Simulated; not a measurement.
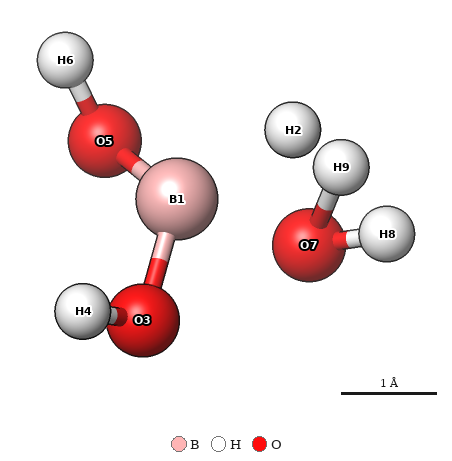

**Figure 1.** The input geometry (ball-and-stick view, seen at a tilt; atoms are numbered from 1 in the order of the input).

**BH5O3: geometry relaxation**

- system: BH5O3
- method: RKS PBE/6-31G*

The input holds or restrains some coordinates. It belongs to a series of runs on one base structure; here: pulled along the bonds that form and break, towards end A. Figures and captions count atoms from 1; the log counts them from 0 in places.

**Output**
```
The last accepted step is kept in [file] (removed where the run ends without a failure and the disk answers)
Engine: dft, aarch64-unknown-linux-gnu
Functional definition: PBE
  parameter kappa = 0.804
  parameter beta = 0.06672455060314922
  exchange = pbe_x(kappa = kappa, mu = beta*pi^2/3)
  correlation = pbe_c(beta = beta)
782 factors; their error is unknown
mean field evaluation 1: about -6876.3782 eV, gradient 8.2e1 eV
mean field evaluation 2: about -6812.8602 eV, gradient 1.9e2 eV
mean field evaluation 4: about -6887.3378 eV, gradient 2.0e1 eV
mean field evaluation 8: about -6888.1441 eV, gradient 1.9e-1 eV
mean field evaluation 16: about -6888.1089 eV, gradient 1.0e-4 eV
mean field -6888.10891830 eV, -253.1333338196 hartree, gradient 2.5e-5 eV, S^2 0.000000; 0 other end points of the search recorded, 0 dependent functions left out
the calculation of the forces begins
reference -6888.10893908 eV, -253.1333345833 hartree; 17, 17 occupied and 53, 53 virtual orbitals, 782 factors
relax step   1: F+E_penalty+E_count = -6888.10891830 eV  Δ(F+E_penalty+E_count) = +0.000e0 eV  max|allowed force component| = 4.180e0 eV/Å  E_restraint = 29.84685333 eV  max|allowed force component, restraints' pulls added| = 3.383e1 eV/Å  Δτ_max = 0.0000 Å  (27 SCF iters, accepted)
  distance B 0 - O 6 = 1.7100 Å
  distance H 8 - H 1 = 0.8614 Å
  distance B 0 - H 1 = 1.5400 Å
  distance H 8 - O 6 = 1.2552 Å
these checks for a lower state are left out or cut short: starts, cluster_reference, orbital_swaps, neighbouring_geometries, increment
782 factors; their error is unknown
mean field -6888.43425260 eV, -253.1452896345 hartree, gradient 7.9e-6 eV, S^2 0.000000; 0 other end points of the search recorded, 0 dependent functions left out
[... from here on the field's lines of each further geometry are left out, up to the last ...]
relax step   2: F+E_penalty+E_count = -6888.43425260 eV  Δ(F+E_penalty+E_count) = -3.253e-1 eV  max|allowed force component| = 4.559e0 eV/Å  E_restraint = 15.51479084 eV  max|allowed force component, restraints' pulls added| = 2.164e1 eV/Å  Δτ_max = 0.1948 Å  (35 SCF iters, accepted)
relax step   3: F+E_penalty+E_count = -6888.95053283 eV  Δ(F+E_penalty+E_count) = -5.163e-1 eV  max|allowed force component| = 5.541e0 eV/Å  E_restraint = 4.90518253 eV  max|allowed force component, restraints' pulls added| = 1.177e1 eV/Å  Δτ_max = 0.1949 Å  (33 SCF iters, accepted)
relax step   4: F+E_penalty+E_count = -6890.31702353 eV  Δ(F+E_penalty+E_count) = -1.366e0 eV  max|allowed force component| = 4.045e0 eV/Å  E_restraint = 0.37520199 eV  max|allowed force component, restraints' pulls added| = 4.271e0 eV/Å  Δτ_max = 0.1924 Å  (33 SCF iters, accepted)
relax step   5: F+E_penalty+E_count = -6891.61850319 eV  Δ(F+E_penalty+E_count) = -1.301e0 eV  max|allowed force component| = 2.584e0 eV/Å  E_restraint = 0.04226611 eV  max|allowed force component, restraints' pulls added| = 2.646e0 eV/Å  Δτ_max = 0.1943 Å  (33 SCF iters, accepted)
relax step   6: F+E_penalty+E_count = -6892.13690282 eV  Δ(F+E_penalty+E_count) = -5.184e-1 eV  max|allowed force component| = 1.771e0 eV/Å  E_restraint = 0.10196524 eV  max|allowed force component, restraints' pulls added| = 3.618e0 eV/Å  Δτ_max = 0.1963 Å  (34 SCF iters, accepted)
relax step   7: F+E_penalty+E_count = -6892.43274880 eV  Δ(F+E_penalty+E_count) = -2.958e-1 eV  max|allowed force component| = 9.121e-1 eV/Å  E_restraint = 0.02281706 eV  max|allowed force component, restraints' pulls added| = 8.856e-1 eV/Å  Δτ_max = 0.2000 Å  (34 SCF iters, accepted)
relax step   8: F+E_penalty+E_count = -6892.58742440 eV  Δ(F+E_penalty+E_count) = -1.547e-1 eV  max|allowed force component| = 8.882e-1 eV/Å  E_restraint = 0.01113931 eV  max|allowed force component, restraints' pulls added| = 8.882e-1 eV/Å  Δτ_max = 0.2000 Å  (32 SCF iters, accepted)
relax step   9: F+E_penalty+E_count = -6892.73018545 eV  Δ(F+E_penalty+E_count) = -1.428e-1 eV  max|allowed force component| = 6.459e-1 eV/Å  E_restraint = 0.00763364 eV  max|allowed force component, restraints' pulls added| = 4.848e-1 eV/Å  Δτ_max = 0.2000 Å  (33 SCF iters, accepted)
relax step  10: F+E_penalty+E_count = -6892.79286983 eV  Δ(F+E_penalty+E_count) = -6.268e-2 eV  max|allowed force component| = 6.543e-1 eV/Å  E_restraint = 0.00839001 eV  max|allowed force component, restraints' pulls added| = 1.776e-1 eV/Å  Δτ_max = 0.2000 Å  (33 SCF iters, accepted)
relax step  11: F+E_penalty+E_count = -6892.80890169 eV  Δ(F+E_penalty+E_count) = -1.603e-2 eV  max|allowed force component| = 6.388e-1 eV/Å  E_restraint = 0.00816455 eV  max|allowed force component, restraints' pulls added| = 8.744e-2 eV/Å  Δτ_max = 0.2000 Å  (27 SCF iters, accepted)
relax step  12: F+E_penalty+E_count = -6892.73158134 eV  Δ(F+E_penalty+E_count) = +7.732e-2 eV  max|allowed force component| = 1.750e0 eV/Å  E_restraint = 0.01121898 eV  max|allowed force component, restraints' pulls added| = 1.809e0 eV/Å  Δτ_max = 0.1952 Å  (26 SCF iters, rejected (line search))
relax step  13: F+E_penalty+E_count = -6892.80895617 eV  Δ(F+E_penalty+E_count) = -5.449e-5 eV  max|allowed force component| = 8.035e-1 eV/Å  E_restraint = 0.00659804 eV  max|allowed force component, restraints' pulls added| = 3.425e-1 eV/Å  Δτ_max = 0.0936 Å  (28 SCF iters, accepted)
the calculation of the forces begins
reference -6892.81403657 eV, -253.3062437268 hartree; 17, 17 occupied and 53, 53 virtual orbitals, 782 factors
relax step  14: F+E_penalty+E_count = -6892.81401419 eV  Δ(F+E_penalty+E_count) = -5.058e-3 eV  max|allowed force component| = 6.472e-1 eV/Å  E_restraint = 0.00831581 eV  max|allowed force component, restraints' pulls added| = 1.405e-1 eV/Å  Δτ_max = 0.0372 Å  (26 SCF iters, accepted)
  distance B 0 - O 6 = 2.6140 Å
  distance H 8 - H 1 = 1.8656 Å
  distance B 0 - H 1 = 1.2032 Å
  distance H 8 - O 6 = 0.9917 Å
782 factors; their error is unknown
mean field evaluation 128: about -6892.8524 eV, gradient 2.0e-1 eV
```

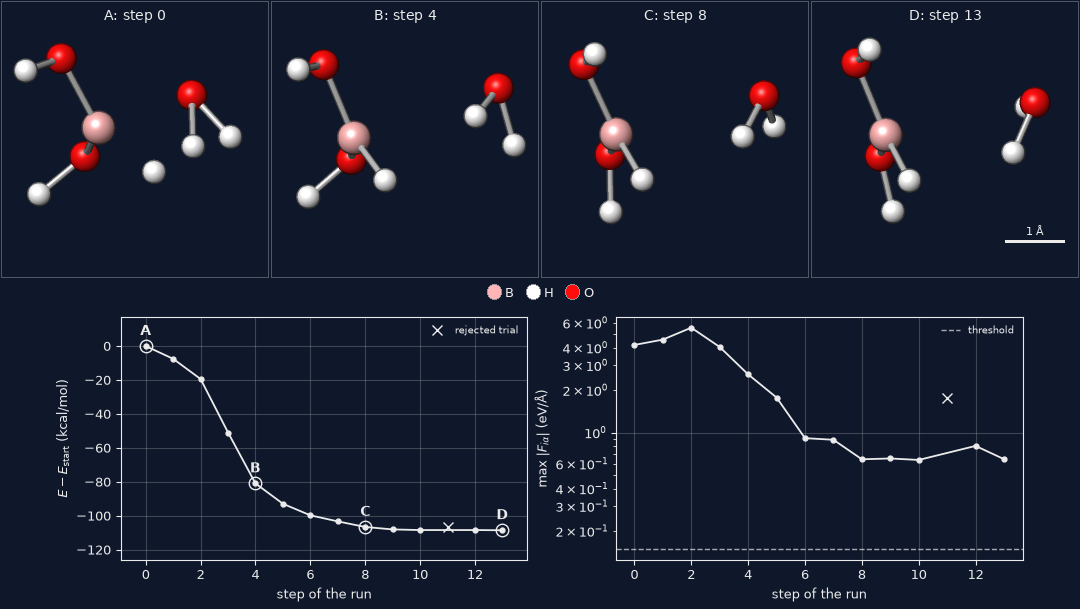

**Figure 2.** Frames of the restrained relaxation (ball-and-stick view, seen at a tilt) above the curves, on which the letters mark them (the first geometry is step 0 here and step 1 in the log).

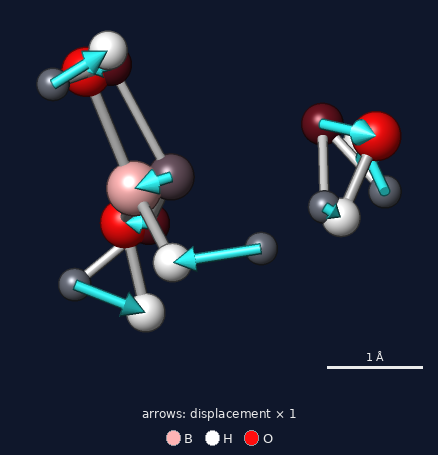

**Figure 3.** Start (faint) and end (solid) with the displacements as teal arrows, at true length (ball-and-stick view, seen at a tilt). The two geometries are laid on each other by the best rigid fit. The energy falls by 108.5 kcal/mol in 13 geometry steps. The largest force component goes from 4.2 to 0.65 eV/Å. The line search rejected the trial step at point 11 (counted from 0) and went back. H2 moves most after the best rigid fit: 0.95 Å. Largest moves by element: H 0.95 Å, O 0.79 Å, B 0.42 Å. Among the contacts that change: B1–H2 1.540 → 1.203 Å, O7–H9 1.255 → 0.992 Å, B1–O5 1.410 → 1.368 Å, O3–H4 1.010 → 0.975 Å. Among the angles that change: H8–O7–H9 45.4° → 102.3°, O3–B1–O5 120.0° → 116.3°. (Atoms are counted from 1 in the order of the input.)

```
mean field -6892.81401419 eV, -253.3062429042 hartree, gradient 1.3e-5 eV, S^2 0.000000; 1 other end points of the search recorded, 0 dependent functions left out
the calculation of the forces begins
reference -6892.81403657 eV, -253.3062437268 hartree; 17, 17 occupied and 53, 53 virtual orbitals, 782 factors
Total energy: -6892.81403657 eV, -253.3062437268 hartree
Atom 0 at    -0.052826    -0.397549    -0.122282 Å, force    -0.035006    -0.020787    -0.465865 eV/Å
Atom 1 at    -0.085334    -0.785682     1.016092 Å, force    -0.036892    -0.297630     0.277633 eV/Å
Atom 2 at     1.152838    -0.241928    -0.775873 Å, force     0.020580     0.012561     0.052352 eV/Å
Atom 3 at     1.887073    -0.560172    -0.219093 Å, force    -0.017132     0.012789    -0.017355 eV/Å
Atom 4 at    -1.179337    -0.209714    -0.874670 Å, force     0.025153     0.012382     0.031872 eV/Å
Atom 5 at    -1.970271    -0.205779    -0.305657 Å, force    -0.001546    -0.011860    -0.011262 eV/Å
Atom 6 at    -0.121451     1.813044     1.271186 Å, force     0.276098    -0.325611     0.162987 eV/Å
Atom 7 at     0.621473     1.974961     0.647970 Å, force    -0.140544    -0.029023     0.104487 eV/Å
Atom 8 at     0.130536     0.944819     1.678926 Å, force    -0.090711     0.647179    -0.134849 eV/Å
Dipole moment:     0.277846    -0.280262     0.374162 e Å
```

**Trajectory as extended XYZ (Å, eV, eV/Å), 14 frames, from step=1 to step=14**
```
9
Properties=species:S:1:pos:R:3:forces:R:3 step=1 energy=-6888.10892
B     0.0000    0.0000    0.0000    0.6077   4.1796  -0.4843
H     0.0000    0.0000    1.5400   -0.1769  -3.9087   0.3253
O     1.2211    0.0000   -0.7050    0.3381  -2.7296   1.0823
H     1.5209   -0.9519   -0.8599   -0.3111   1.1686  -0.2269
O    -1.2211    0.0000   -0.7050   -0.4186  -2.5314   1.5786
H    -1.7308   -0.8467   -0.4965    0.4297   1.2090  -0.4614
O     0.0766    1.6210    0.5392   -0.2690   1.9993  -0.2738
H     0.4753    1.6492    1.4668    2.3895   3.6544  -1.2549
H     0.0407    0.8604    1.5370   -2.5894  -3.0414  -0.2849
9
Properties=species:S:1:pos:R:3:forces:R:3 step=2 energy=-6888.43425
B    -0.0008   -0.0917    0.0174    0.2854   3.0376   0.2288
H    -0.0097   -0.1822    1.4716   -0.0482  -1.5344  -1.2484
O     1.2188   -0.0200   -0.6904   -0.1056  -1.7373   0.8908
H     1.5227   -0.9493   -0.8650   -0.0267   0.6104  -0.1315
O    -1.2188   -0.0183   -0.6897    0.2319  -1.7427   1.0403
H    -1.7337   -0.8438   -0.5002   -0.0225   0.6705  -0.1243
O     0.0735    1.7511    0.5949   -0.9635  -0.4406   0.6196
H     0.5083    1.6965    1.4718    4.2643   4.5591   0.5702
H     0.0223    0.9896    1.5063   -3.6151  -3.4226  -1.8453
9
Properties=species:S:1:pos:R:3:forces:R:3 step=3 energy=-6888.95053
B    -0.0042   -0.2355    0.0358    0.2332   2.8298  -0.2103
H    -0.0056   -0.3457    1.3657   -0.0626  -1.1109  -1.4238
O     1.2105   -0.0370   -0.6787   -0.7132  -1.2415   0.9130
H     1.5276   -0.9450   -0.8671    0.3882   0.0889  -0.1970
O    -1.2094   -0.0369   -0.6787    0.8961  -1.4582   0.6996
H    -1.7404   -0.8378   -0.5006   -0.6006   0.2195   0.1017
O     0.0601    1.8729    0.6752   -0.9744  -1.2920   1.5126
H     0.5754    1.7551    1.4908    5.5413   4.5354   0.8249
H    -0.0312    1.1419    1.4742   -4.7081  -2.5710  -2.2206
9
Properties=species:S:1:pos:R:3:forces:R:3 step=4 energy=-6890.31702
B    -0.0005   -0.3476    0.0288    0.1153   2.8565  -1.2325
H     0.0178   -0.4879    1.2382   -0.1619  -1.0460   0.0664
O     1.1930   -0.0661   -0.6645   -0.4673  -0.9028   0.5500
H     1.5414   -0.9533   -0.8671    0.6129  -0.0900  -0.2037
O    -1.1823   -0.0775   -0.6796    0.7472  -1.3790   0.3619
H    -1.7629   -0.8347   -0.4846   -0.7751   0.1910   0.2382
O     0.0367    2.0051    0.7866    0.4852  -1.4111   2.4748
H     0.7031    1.8168    1.5031    3.4883   2.8898  -0.8877
H    -0.1635    1.2772    1.4558   -4.0446  -1.1084  -1.3675
9
Properties=species:S:1:pos:R:3:forces:R:3 step=5 energy=-6891.61850
B     0.0073   -0.3172   -0.0061    0.0187   1.1922  -1.1387
H     0.0145   -0.5674    1.1749   -0.2077  -0.5629   0.2661
O     1.2094   -0.1001   -0.6791   -0.2049  -0.2607   0.2744
H     1.5759   -0.9857   -0.8581    0.3854   0.0197  -0.0528
O    -1.1619   -0.1550   -0.7406    0.1311  -1.2497   0.4194
H    -1.8083   -0.8306   -0.4202   -0.0786   0.7470   0.0990
O     0.0077    2.1228    0.9384    1.5562  -2.4661   2.5844
H     0.8420    1.8670    1.4763    0.2695   1.8875  -1.4488
H    -0.3039    1.2981    1.4311   -1.8697   0.6929  -1.0028
9
Properties=species:S:1:pos:R:3:forces:R:3 step=6 energy=-6892.13690
B    -0.0156   -0.3005   -0.0450    0.0543  -0.0635  -1.4659
H    -0.0898   -0.6482    1.0944   -0.1318  -0.1766   0.6605
O     1.2174   -0.0748   -0.6505   -0.1598  -0.1123   0.1157
H     1.6431   -0.9400   -0.8186    0.0980   0.2075   0.0556
O    -1.1466   -0.3075   -0.8494   -1.0826  -1.1679   1.6491
H    -1.8886   -0.7691   -0.2963    1.3200   1.2384  -1.1598
O     0.0266    2.1301    1.0622    1.3854  -1.7711   1.3822
H     0.9733    2.0111    1.4533   -1.6129   0.4740  -0.9459
H    -0.3371    1.2309    1.3664    0.1293   1.3715  -0.2915
9
Properties=species:S:1:pos:R:3:forces:R:3 step=7 energy=-6892.43275
B    -0.0233   -0.3168   -0.0900    0.0358   0.0394  -0.9121
H    -0.0762   -0.6200    1.0703    0.0261  -0.3249   0.4717
O     1.1799   -0.0707   -0.7417    0.2080  -0.8856   0.0073
H     1.7570   -0.8769   -0.6668   -0.2995   0.8278   0.1276
O    -1.1754   -0.3493   -0.8439    0.1092  -0.0417   0.2933
H    -1.9188   -0.6438   -0.2781    0.0139   0.2190  -0.1026
O     0.0184    2.0402    1.0626   -0.1316  -0.6011   0.4743
H     0.9582    1.9606    1.3324    0.0416   0.1462  -0.2436
H    -0.3370    1.2086    1.4718   -0.0036   0.6208  -0.1159
9
Properties=species:S:1:pos:R:3:forces:R:3 step=8 energy=-6892.58742
B    -0.0183   -0.3486   -0.1093   -0.1179   0.1618  -0.8272
H    -0.0466   -0.6726    1.0475    0.0609  -0.3762   0.3941
O     1.1709   -0.1282   -0.7908    0.2651  -0.8882   0.1740
H     1.8249   -0.8292   -0.5318   -0.3478   0.7914   0.0000
O    -1.1788   -0.3083   -0.8456    0.0780  -0.0033   0.1967
H    -1.9546   -0.4902   -0.2785    0.0944   0.1359  -0.0582
O    -0.0763    1.9718    1.0945    0.1574  -0.6355   0.5441
H     0.9060    2.0182    1.1482   -0.2326   0.0576  -0.1844
H    -0.2445    1.1190    1.5824    0.0426   0.7564  -0.2391
9
Properties=species:S:1:pos:R:3:forces:R:3 step=9 energy=-6892.73019
B    -0.0251   -0.3764   -0.1397   -0.0809   0.0377  -0.5060
H    -0.0233   -0.7089    1.0168    0.0342  -0.3248   0.3590
O     1.1541   -0.2181   -0.8390    0.3043  -0.4848   0.2060
H     1.8746   -0.7095   -0.3795   -0.2929   0.4446  -0.1610
O    -1.1924   -0.2852   -0.8491   -0.0851   0.0396   0.0789
H    -1.9635   -0.3463   -0.2512    0.1236   0.0545  -0.1129
O    -0.1253    1.9058    1.1244    0.2070  -0.4339   0.4280
H     0.8441    2.0204    1.0060   -0.2143   0.0210  -0.0938
H    -0.1604    1.0502    1.6279    0.0041   0.6459  -0.1983
9
Properties=species:S:1:pos:R:3:forces:R:3 step=10 energy=-6892.79287
B    -0.0317   -0.3982   -0.1423   -0.0807  -0.0914  -0.4542
H    -0.0386   -0.7455    1.0115    0.0116  -0.2497   0.3069
O     1.1524   -0.3046   -0.8422    0.0911  -0.0201   0.1094
H     1.8979   -0.6195   -0.2949   -0.1014   0.0703  -0.0674
O    -1.1864   -0.2453   -0.8611    0.0250   0.0056   0.0170
H    -1.9581   -0.2384   -0.2656    0.0307   0.0232  -0.0388
O    -0.1638    1.8476    1.1902    0.2426  -0.3595   0.3338
H     0.7338    2.0402    0.8403   -0.1768  -0.0328   0.0130
H    -0.0228    0.9957    1.6808   -0.0421   0.6543  -0.2197
9
Properties=species:S:1:pos:R:3:forces:R:3 step=11 energy=-6892.80890
B    -0.0431   -0.4116   -0.1344   -0.0361  -0.0236  -0.3577
H    -0.0727   -0.7638    1.0145   -0.0310  -0.3264   0.3062
O     1.1561   -0.3040   -0.8022    0.0874   0.0345  -0.0324
H     1.8886   -0.6184   -0.2429    0.0163  -0.0002   0.0084
O    -1.1712   -0.2218   -0.8804   -0.0713   0.0219  -0.0374
H    -1.9565   -0.1818   -0.3051    0.0104  -0.0018  -0.0021
O    -0.1709    1.7936    1.2676    0.2330  -0.3086   0.2852
H     0.5847    2.0792    0.7128   -0.0460  -0.0347   0.0113
H     0.1677    0.9606    1.6867   -0.1628   0.6388  -0.1816
9
Properties=species:S:1:pos:R:3:forces:R:3 step=12 energy=-6892.73158 accepted=F
B    -0.0551   -0.4137   -0.1151    0.0018   0.0605  -0.4027
H    -0.1079   -0.8112    1.0180   -0.0642  -0.3500   0.2457
O     1.1626   -0.2559   -0.7456    0.0146   0.0059   0.0105
H     1.8849   -0.5872   -0.1822    0.0109  -0.0096  -0.0046
O    -1.1613   -0.1757   -0.8828   -0.0226   0.0108   0.0222
H    -1.9611   -0.1441   -0.3268    0.0123  -0.0334   0.0032
O    -0.1470    1.7643    1.3330    1.7500  -0.4047  -1.0485
H     0.4747    2.0432    0.5556   -1.1901  -0.6356   1.6031
H     0.2931    0.9123    1.6624   -0.5127   1.3561  -0.4290
9
Properties=species:S:1:pos:R:3:forces:R:3 step=13 energy=-6892.80896
B    -0.0497   -0.4113   -0.1204   -0.0097   0.1201  -0.4781
H    -0.0815   -0.8047    1.0163   -0.0394  -0.3178   0.2733
O     1.1561   -0.2468   -0.7727    0.0253  -0.0436   0.0709
H     1.8908   -0.5728   -0.2202   -0.0349   0.0151  -0.0333
O    -1.1755   -0.1954   -0.8661    0.0064  -0.0477   0.0348
H    -1.9649   -0.1899   -0.2943    0.0145  -0.0097  -0.0234
O    -0.1401    1.8068    1.2598    0.4529  -0.4176   0.1572
H     0.6139    2.0104    0.6563   -0.2781  -0.1024   0.2023
H     0.1337    0.9357    1.6580   -0.1370   0.8035  -0.2037
9
Properties=species:S:1:pos:R:3:forces:R:3 step=14 energy=-6892.81401
B    -0.0528   -0.3975   -0.1223   -0.0350  -0.0208  -0.4659
H    -0.0853   -0.7857    1.0161   -0.0369  -0.2976   0.2776
O     1.1528   -0.2419   -0.7759    0.0206   0.0126   0.0524
H     1.8871   -0.5602   -0.2191   -0.0171   0.0128  -0.0174
O    -1.1793   -0.2097   -0.8747    0.0252   0.0124   0.0319
H    -1.9703   -0.2058   -0.3057   -0.0015  -0.0119  -0.0113
O    -0.1215    1.8130    1.2712    0.2761  -0.3256   0.1630
H     0.6215    1.9750    0.6480   -0.1405  -0.0290   0.1045
H     0.1305    0.9448    1.6789   -0.0907   0.6472  -0.1348
```

The run was set up as follows.

**Input file**
```yaml
crystal:
  periodic: [false, false, false]
  atoms:
    - { symbol: B, position_ang: [0.0, 0.0, 0.0] }
    - { symbol: H, position_ang: [0.0, 0.0, 1.54] }
    - { symbol: O, position_ang: [1.2211, 0.0, -0.705] }
    - { symbol: H, position_ang: [1.5209, -0.9519, -0.8599] }
    - { symbol: O, position_ang: [-1.2211, 0.0, -0.705] }
    - { symbol: H, position_ang: [-1.7308, -0.8467, -0.4965] }
    - { symbol: O, position_ang: [0.0766, 1.621, 0.5392] }
    - { symbol: H, position_ang: [0.4753, 1.6492, 1.4668] }
    - { symbol: H, position_ang: [0.0407, 0.8604, 1.537] }
basis:
  gaussian: { orbitals: "6-31G*" }
hamiltonian:
  xc: pbe
relax:
  f_tol: 0.15
  max_steps: 25
  restrain:
    - { distance: [0, 6], at: 2.61, k: 30.0 }
    - { distance: [8, 1], at: 1.86, k: 30.0 }
    - { distance: [0, 1], at: 1.19, k: 30.0 }
    - { distance: [8, 6], at: 1.01, k: 30.0 }
```

Run as:
```bash
dft run input.yaml --threads 1 --pin off --max-ram 2048MiB --backend cpu --events-out ev --progress --plain --runs-dir out
```

**Key numbers**

- outcome: converged under the restraints of the input
- total energy: −6892.8140 eV
- mean-field energy: −6892.8140 eV
- largest force (length of the vector) at the end, held atoms and coordinates included: 0.667 eV/Å
- hardware: 1 thread of Arm Neoverse V2, 24 GiB of memory available, shared host
- wall time: 24 s
- peak memory: 0.12 GiB
